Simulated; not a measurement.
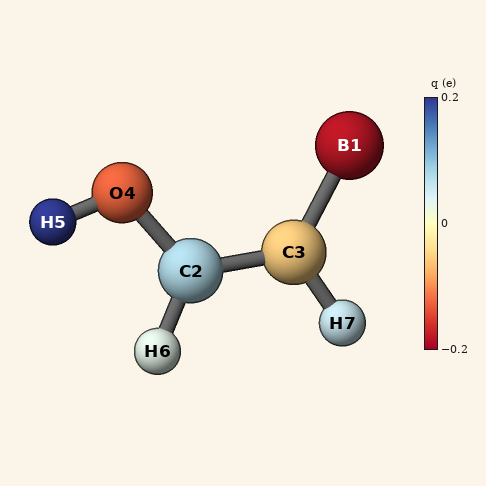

Atoms are coloured by their Mulliken charges. The computed structure is the end point of a PBE-D4/def2-SVP optimisation. No frequency run is at hand to confirm it as a minimum. Method: RKS PBE-D4/def2-SVP.

Give the Mulliken charges atom by atom.

```csv
atom,value (e)
B1,−0.18
C2,0.07
C3,−0.05
O4,−0.12
H5,0.20
H6,0.03
H7,0.06
```

Mulliken values depend strongly on the basis set and can even reverse the polarity of a bond.

The run behind this (7 atoms in its input) took 31 s of wall time on 2 threads of Arm Neoverse N1. The host was shared, so the time is rough. The program was a development build.
